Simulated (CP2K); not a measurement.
# CH5NSi (SMILES C[Si]N): revPBE-D3(BJ)/TZV2P-MOLOPT-PBE-GTH (core potential)

What is the energy change on altering one bond length of CH5NSi at revPBE-D3(BJ)/TZV2P-MOLOPT-PBE-GTH (core potential)? 

The results are computed with CP2K 2026.2.

## (1) The molecule

The species is CH5NSi (8 atoms), meant as a singlet with charge 0. As SMILES, `C[Si]N`. Geometry: relaxed at PBE0-D4/def2-TZVP. This is one conformer, not always the lowest.

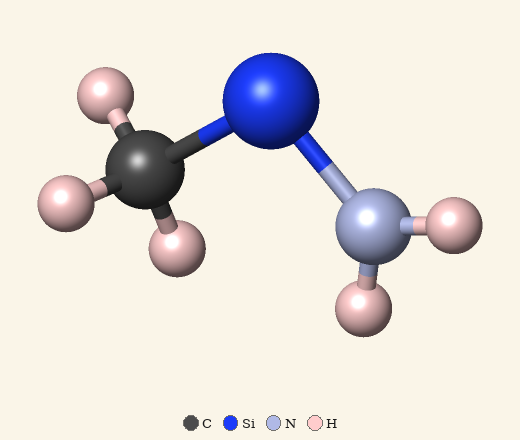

Viewed from a chosen angle; carbon dark grey, silicon blue, nitrogen light blue, hydrogen pink.

## (2) The energy at revPBE-D3(BJ)/TZV2P-MOLOPT-PBE-GTH (core potential)

molecule.xyz reads:

```xyz
8

C     -0.660000     0.824700    -0.552100
Si     0.963800     0.653800     0.427700
N      0.932200    -1.034400     0.690700
H     -1.026400    -0.101800    -1.004300
H     -0.562500     1.583400    -1.334100
H     -1.431400     1.195000     0.135900
H      1.651200    -1.501900     1.220100
H      0.225200    -1.675700     0.360300
```

run.inp reads:

```
&global
  project_name run
  run_type ENERGY
  print_level MEDIUM
&end global

&force_eval
  method Quickstep
  &dft
    basis_set_file_name BASIS_MOLOPT_UZH
    potential_file_name POTENTIAL_UZH
    &qs
      method GPW
      eps_default 1.0E-10
    &end qs
    &mgrid
      cutoff 400
      rel_cutoff 50
      ngrids 4
    &end mgrid
    &poisson
      periodic NONE
      poisson_solver MULTIPOLE
    &end poisson
    &scf
      scf_guess ATOMIC
      eps_scf 1.0E-06
      max_scf 150
      added_mos 10
      &diagonalization
        algorithm STANDARD
      &end diagonalization
      &mixing
        method PULAY_MIXING
        alpha 0.2
        nbuffer 8
      &end mixing
    &end scf
    &xc
      &xc_functional
        &pbe
          parametrization REVPBE
        &end pbe
      &end xc_functional
      &vdw_potential
        potential_type PAIR_POTENTIAL
        &pair_potential
          type DFTD3(BJ)
          parameter_file_name dftd3.dat
          reference_functional revPBE
          r_cutoff 15
        &end pair_potential
      &end vdw_potential
    &end xc
    &print
      &moments
        periodic F
        reference COM
        max_moment 1
      &end moments
      &mo ON
        energies T
        occupation_numbers T
        ndigits 6
        &each
          qs_scf 0
        &end each
        add_last NUMERIC
      &end mo
      &hirshfeld OFF
      &end hirshfeld
    &end print
  &end dft
  &subsys
    &cell
      abc 10.1 10.3 9.6
      periodic NONE
    &end cell
    &topology
      coord_file_name molecule.xyz
      coord_file_format XYZ
      &center_coordinates
      &end center_coordinates
    &end topology
    &kind C
      basis_set TZV2P-MOLOPT-PBE-GTH-q4
      potential GTH-PBE-q4
    &end kind
    &kind Si
      basis_set TZV2P-MOLOPT-PBE-GTH-q4
      potential GTH-PBE-q4
    &end kind
    &kind N
      basis_set TZV2P-MOLOPT-PBE-GTH-q5
      potential GTH-PBE-q5
    &end kind
    &kind H
      basis_set TZV2P-MOLOPT-PBE-GTH-q1
      potential GTH-PBE-q1
    &end kind
  &end subsys
&end force_eval
```

Started as:

```sh
OMP_NUM_THREADS=1 cp2k.psmp -i run.inp > run.out 2>&1
```

What it wrote:

```text
CP2K| version string:                                       CP2K version 2026.2
[...]
 GLOBAL| Method name                                                        CP2K
[...]
 GLOBAL| Run type                                                         ENERGY
[...]
 DFT| Spin restricted Kohn-Sham (RKS) calculation                            RKS
 DFT| Multiplicity                                                             1
[...]
 DFT| Charge                                                                   0
[...]
 FUNCTIONAL| PBE:
[...]
 QS| Method:                                                                 GPW
[...]
 QS| Density cutoff [a.u.]:                                                200.0
[...]
 QS| Relative density cutoff [a.u.]:                                        25.0
[...]
                             - Atoms:                                          8
[...]
                             - Spherical basis functions:                    157
[...]
 Number of electrons:                                                         18
[...]
     1 NoMix/Diag. 0.20E+00    1.0     0.69860774       -22.1311933033 -2.21E+01
[...]
    18 Pulay/Diag. 0.20E+00    1.2     0.00000083       -22.5748754863  1.29E-07
  *** SCF run converged in    18 steps ***
[...]
  Overlap energy of the core charge distribution:               0.00000105682530
  Self energy of the core charge distribution:                -55.46914107443720
  Core Hamiltonian energy:                                     16.24470908114346
  Hartree energy:                                              23.95827315144840
  Exchange-correlation energy:                                 -7.29519084718384
  Dispersion energy:                                           -0.01352685408896
  Total energy:                                               -22.57487548629283
[...]
                     Mulliken Population Analysis
 #  Atom  Element  Kind  Atomic population                           Net charge
       1     C        1          4.134440                             -0.134440
       2     Si       2          3.709931                              0.290069
       3     N        3          5.249542                             -0.249542
       4     H        4          1.018271                             -0.018271
       5     H        4          0.990090                              0.009910
       6     H        4          1.000186                             -0.000186
       7     H        4          0.954355                              0.045645
       8     H        4          0.943185                              0.056815
 # Total charge                             18.000000                 -0.000000
[...]
  Dipole moment [Debye]
    X= -0.9476500E+00 Y= -0.1903902E+01 Z= -0.2266877E+00  Total=      2.1387540
 ENERGY| Total FORCE_EVAL ( QS ) energy [hartree]            -22.574875486292829
[...]
```

Wall time 22 s (1 thread of Arm Neoverse V2, shared host); peak memory 1.3 GiB.

## (3) The distorted shape

calc.inp reads:

```
&global
  project_name calc
  run_type ENERGY
  print_level MEDIUM
&end global
&force_eval
  method Quickstep
  &dft
    basis_set_file_name BASIS_MOLOPT_UZH
    potential_file_name POTENTIAL_UZH
    charge 0
    multiplicity 1
    &qs
      method GPW
      eps_default 1.0E-10
    &end qs
    &mgrid
      cutoff 400
      rel_cutoff 50
      ngrids 4
    &end mgrid
    &poisson
      periodic NONE
      poisson_solver MULTIPOLE
    &end poisson
    &scf
      scf_guess ATOMIC
      eps_scf 1.0E-06
      max_scf 80
      added_mos 10
      &diagonalization
        algorithm STANDARD
      &end diagonalization
      &mixing
        method PULAY_MIXING
        alpha 0.4
        nbuffer 4
      &end mixing
    &end scf
    &xc
      &xc_functional
        &pbe
          parametrization REVPBE
        &end pbe
      &end xc_functional
      &vdw_potential
        potential_type PAIR_POTENTIAL
        &pair_potential
          type DFTD3(BJ)
          parameter_file_name dftd3.dat
          reference_functional revPBE
          r_cutoff 15
        &end pair_potential
      &end vdw_potential
    &end xc
    &print
      &moments
        periodic F
        reference COM
        max_moment 1
      &end moments
      &mo ON
        energies T
        occupation_numbers T
        ndigits 6
        &each
          qs_scf 0
        &end each
        add_last NUMERIC
      &end mo
      &hirshfeld OFF
      &end hirshfeld
    &end print
  &end dft
  &subsys
    &cell
      abc [angstrom] 10.1 10.5 9.8
      periodic NONE
    &end cell
    &coord
      C     -0.689251     0.597085    -0.317495
      Si     0.934549     0.426185     0.662305
      N      0.902949    -1.262015     0.925305
      H     -1.055651    -0.329415    -0.769695
      H     -0.562500     1.583400    -1.334100
      H     -1.460651     0.967385     0.370505
      H      1.621949    -1.729515     1.454705
      H      0.195949    -1.903315     0.594905
    &end coord
    &topology
      &center_coordinates
      &end center_coordinates
    &end topology
    &kind C
      basis_set TZV2P-MOLOPT-PBE-GTH-q4
      potential GTH-PBE-q4
    &end kind
    &kind Si
      basis_set TZV2P-MOLOPT-PBE-GTH-q4
      potential GTH-PBE-q4
    &end kind
    &kind N
      basis_set TZV2P-MOLOPT-PBE-GTH-q5
      potential GTH-PBE-q5
    &end kind
    &kind H
      basis_set TZV2P-MOLOPT-PBE-GTH-q1
      potential GTH-PBE-q1
    &end kind
  &end subsys
&end force_eval
```

Started as:

```sh
OMP_NUM_THREADS=1 cp2k.psmp calc.inp > calc.out
```

What it wrote:

```text
CP2K| version string:                                       CP2K version 2026.2
[...]
 GLOBAL| Method name                                                        CP2K
[...]
 GLOBAL| Run type                                                         ENERGY
[...]
 DFT| Spin restricted Kohn-Sham (RKS) calculation                            RKS
 DFT| Multiplicity                                                             1
[...]
 DFT| Charge                                                                   0
[...]
 FUNCTIONAL| PBE:
[...]
 QS| Method:                                                                 GPW
[...]
 QS| Density cutoff [a.u.]:                                                200.0
[...]
 QS| Relative density cutoff [a.u.]:                                        25.0
[...]
                             - Atoms:                                          8
[...]
                             - Spherical basis functions:                    157
[...]
 Number of electrons:                                                         18
[...]
     1 NoMix/Diag. 0.40E+00    1.0     0.69169949       -22.0895100018 -2.21E+01
[...]
    24 Pulay/Diag. 0.40E+00    1.1     0.00000081       -22.5411328965 -5.80E-06
  *** SCF run converged in    24 steps ***
[...]
  Overlap energy of the core charge distribution:               0.00000076748885
  Self energy of the core charge distribution:                -55.46914107443720
  Core Hamiltonian energy:                                     16.01637826620896
  Hartree energy:                                              24.13356025885750
  Exchange-correlation energy:                                 -7.20773153814293
  Dispersion energy:                                           -0.01419957648703
  Total energy:                                               -22.54113289651185
[...]
                     Mulliken Population Analysis
 #  Atom  Element  Kind  Atomic population                           Net charge
       1     C        1          4.171146                             -0.171146
       2     Si       2          3.699940                              0.300060
       3     N        3          5.250880                             -0.250880
       4     H        4          1.001867                             -0.001867
       5     H        4          0.994500                              0.005500
       6     H        4          0.984303                              0.015697
       7     H        4          0.951546                              0.048454
       8     H        4          0.945818                              0.054182
 # Total charge                             18.000000                 -0.000000
[...]
  Dipole moment [Debye]
    X= -0.9296682E+00 Y= -0.2063404E+01 Z= -0.6895529E-01  Total=      2.2642158
 ENERGY| Total FORCE_EVAL ( QS ) energy [hartree]            -22.541132896511847
[...]
```

It took 28 s on 1 thread of Arm Neoverse V2, shared host; peak memory 1.1 GiB.

## (4) Results

At revPBE-D3(BJ)/TZV2P-MOLOPT-PBE-GTH (core potential):

```
                                                         quantity          value
                                        first shape: total energy   -22.57488 Eh
                                       first shape: dipole moment         2.14 D
                                         first shape: HOMO energy       -5.01 eV
                                         first shape: LUMO energy       -1.86 eV
                                       first shape: HOMO–LUMO gap        3.14 eV
                                   first shape: dispersion energy  -35.51 kJ/mol
                                    distorted shape: total energy   -22.54113 Eh
                                   distorted shape: dipole moment         2.26 D
                                     distorted shape: HOMO energy       -5.06 eV
                                     distorted shape: LUMO energy       -1.91 eV
                                   distorted shape: HOMO–LUMO gap        3.15 eV
                               distorted shape: dispersion energy  -37.28 kJ/mol
energy change with the C1–H5 bond stretched from 1.094 to 1.422 Å       0.918 eV
```

What this shows: With the C1–H5 bond stretched from 1.094 to 1.422 Å the energy rises by 0.92 eV (88.6 kJ/mol). The first shape isn't relaxed at this level, so the change isn't measured from a minimum.
